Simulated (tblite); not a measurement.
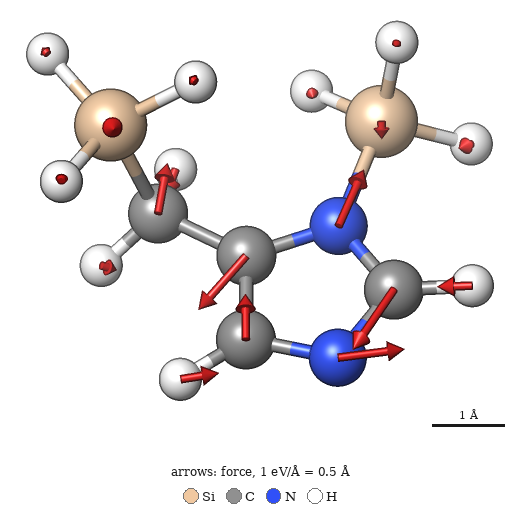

Starting geometry of C₄H₁₀N₂Si₂ with the computed forces as red arrows. A ball-and-stick model, seen at a tilt.

All numbers below come from GFN2-xTB geometry optimisation, gas phase (tblite 0.8.0). 

> What follows when this structure is relaxed?

It isn't relaxed: the largest force vector, on a C atom, is 2.32 eV/Å. The final displacements have little in common with the starting forces (cosine between the two patterns 0.11). The energy falls by 45.5 kJ/mol in 175 geometry steps. An H atom moves most after the best rigid fit: 0.96 Å. By element the largest moves are H 0.96 Å, N 0.19 Å, Si 0.19 Å, C 0.18 Å. Some distances before and after: N–Si 1.804 → 1.747 Å, C–N 1.344 → 1.293 Å, H–Si 1.489 → 1.458 Å, C–C 1.391 → 1.364 Å. Bond angles that change, for instance: N–C–H 128.9° → 120.9°, C–C–C 122.8° → 130.2°, H–Si–H 105.1° → 111.7°. Among other motions, torsion angles change about N–Si by about 40°. Cost: 1.1 s on 1 thread of Arm Neoverse V2, on a shared host.
